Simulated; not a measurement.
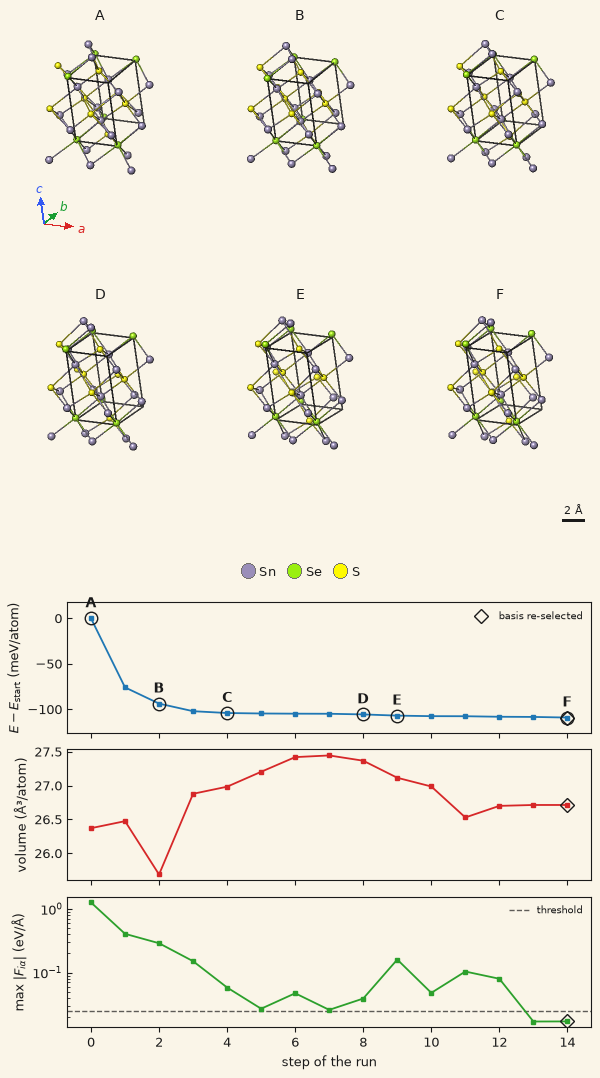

Frames of a relaxation of a crystal of Sn4SeS3 (a generated structure, set up in P1) (coarse preliminary run), marked on the history of the run. Style: ball-and-stick. Shown: the cell of the calculation, reduced to other axes, slightly off an axis. Lengths and directions refer to the drawn axes.

Method: DFT PBE, scalar-relativistic, plane waves, PAW. (plane-wave cutoff 420 eV; k-point mesh 4 × 2 × 2; occupations gaussian; smearing width 0.1 eV; no spin polarisation; cell and atoms relaxed; force threshold 0.025 eV/Å; at most 60 steps)

Question: What happens along the run?

Answer: Over 13 accepted moves (14 points after the start) the energy falls by 109 meV per atom. Largest force component: 1.3 eV/Å at the start, 0.017 eV/Å at the end. The pressure goes from 1.29 to 0.02 GPa. The SCF was repeated once at an unchanged geometry on a basis and grid sized afresh for the cell, which shifted the energy by 0.7 meV per atom at most. An S atom moves most relative to the cell: 0.55 Å along [1 0 −2]. By element the largest moves are S 0.55 Å, Sn 0.48 Å, Se 0.46 Å. Cell: a 4.174 → 4.147 Å (−0.7 %), b 7.166 → 6.588 Å (−8.1 %), c 7.440 → 8.480 Å (+14.0 %), α 108.6° → 112.7°, β 90.1° → 90.0°, γ 90.5° → 90.0°. Volume +1.3 %. Near-neighbour distances that change, for instance: S–Sn 2.997 → 3.991 Å, Se–Sn 2.726 → 3.618 Å, S–Sn 3.136 → 3.716 Å, S–Sn 3.270 → 2.754 Å. Among the angles between lasting bonds that change: Sn–Se–Sn 82.8° → 98.2°, Se–Sn–S 93.2° → 83.0°, Se–Sn–S 178.6° → 169.1°. The space group (tolerance 0.01 Å) goes from P1 (No. 1) to Pm (No. 6). Cost: 26 s on 4 threads of Intel(R) Xeon(R) 6975P-C (Granite Rapids) (shared host), peak memory 0.7 GiB. Energy changes below include the shifts from bases selected anew. From step 0 to 2: a Sn atom moves most (0.28 Å), volume −2.6 %, energy −93.7 meV per atom. From step 2 to 4: an S atom moves most (0.17 Å), volume +5.0 %, energy −10.4 meV per atom. From step 4 to 8: Sn and S atoms move most (0.13 Å), volume +1.4 %, energy −1.5 meV per atom. From step 8 to 9: Se and S atoms move most (0.14 Å), volume −0.9 %, energy −1.3 meV per atom. From step 9 to 14: a Sn atom moves most (0.06 Å), volume −1.5 %, energy −2.1 meV per atom.

```csv
step,"E − E(0), meV/atom","largest force component, eV/Å","pressure, GPa","volume, Å³/atom",note
0,0.00,1.2645,1.29,26.372,
1,-75.87,0.4069,-0.46,26.475,
2,-93.70,0.2894,0.60,25.687,
3,-102.04,0.1511,-0.41,26.879,
4,-104.05,0.0583,0.05,26.984,
5,-104.56,0.0271,-0.05,27.204,
6,-104.76,0.0474,0.07,27.421,
7,-104.86,0.0260,-0.15,27.446,
8,-105.58,0.0392,-0.13,27.368,
9,-106.90,0.1604,0.13,27.116,
10,-107.50,0.0481,0.01,26.987,
11,-107.57,0.1040,0.15,26.530,
12,-108.15,0.0800,0.01,26.701,
13,-108.34,0.0170,0.00,26.714,
14,-109.02,0.0171,0.02,26.714,"same geometry, new basis"
```
